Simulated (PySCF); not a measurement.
# C$_{6}$H$_{11}$FOS: what the fields show

```xyz
20

C     2.7129   -0.0803   -0.4714
C     1.4733   -0.4817    0.3214
C     0.2166   -0.0314   -0.3905
F     0.0951   -0.6706   -1.5936
C    -1.1217   -0.0072    0.3654
C    -2.0184   -1.2177    0.1523
C    -1.6270    1.3043   -0.2343
S     0.0969    1.8516   -0.6889
O     0.1570    2.1661   -2.1071
H     2.6919   -0.5394   -1.4564
H     3.6154   -0.3991    0.0428
H     2.7434    1.0003   -0.5989
H     1.4922   -0.0217    1.3110
H     1.4438   -1.5676    0.4459
H    -0.9148    0.1197    1.4318
H    -2.1903   -1.3775   -0.9094
H    -1.5552   -2.1112    0.5646
H    -2.9765   -1.0624    0.6424
H    -2.1914    1.1578   -1.1516
H    -2.1484    1.9789    0.4374
```

Geometry: GFN2-xTB.

Theory: PBE0/pcSseg-1, SCF density, gas phase, non-relativistic in PySCF.

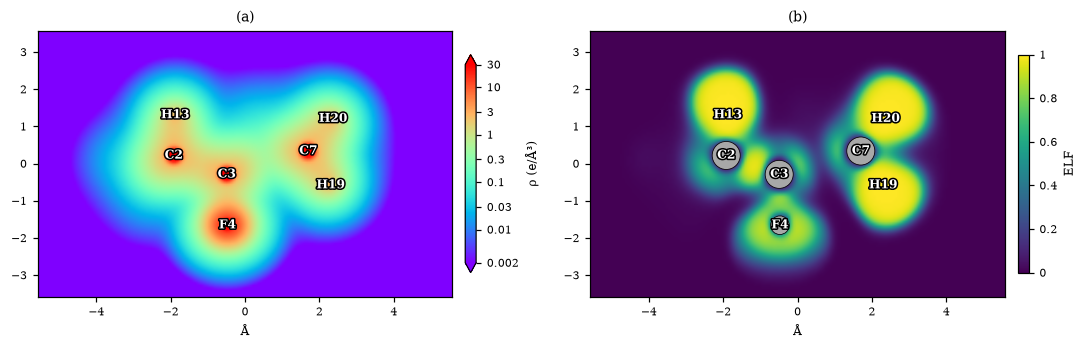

Figure 1. (a) total electron density; (b) ELF on the plane of atoms C2, C3 and F4. Grey discs cover the atomic cores in the ELF map.

Describe what can be read from this map.

Answer. The section cuts through C, F and H sites.
C–F (1.37 Å): ρ is about 2.1 e/Å³ halfway, with its minimum of 1.7 e/Å³ about 0.5 Å from C; the ELF peaks at about 0.85 between the atoms, as expected for a polar covalent bond.
C–C (1.51 Å): ρ at the midpoint is about 1.7 e/Å³; the ELF peaks at about 0.95 between the atoms; a shared electron pair.
C–H (1.09 Å): ρ is about 2 e/Å³ halfway; the ELF climbs to about 1 towards the hydrogen, as it does in any bond to H (a covalent bond by its length).
The ELF also peaks beside F4, away from the bonds: lone-pair regions.

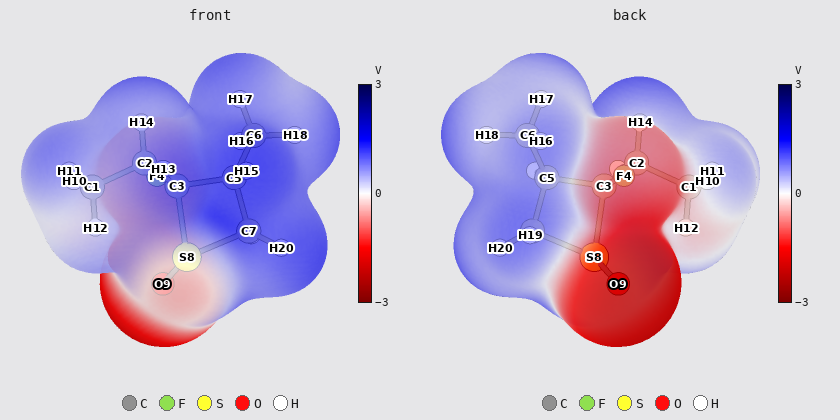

Figure 2. The electrostatic potential painted on the density surface at 0.002 e/bohr³, seen from the front and from behind; the colour scale runs from red (negative) to blue (positive).

Where is the surface potential most negative and most positive?

Answer. The most negative region (about −2.1 V, or −48 kcal/mol for a unit charge) lies over O9, the most positive (about +1.2 V, or +28 kcal/mol for a unit charge) over the C, H and S atoms. O9 is a likely acceptor of a hydrogen bond.

Cost: the PBE0/pcSseg-1 NMR shielding run behind this (20 atoms in its input) took 1.7 min of wall time on one thread of Intel Xeon at 2.7 GHz, with a peak memory of 1 GiB. The host was shared with other jobs, which can slow a run.
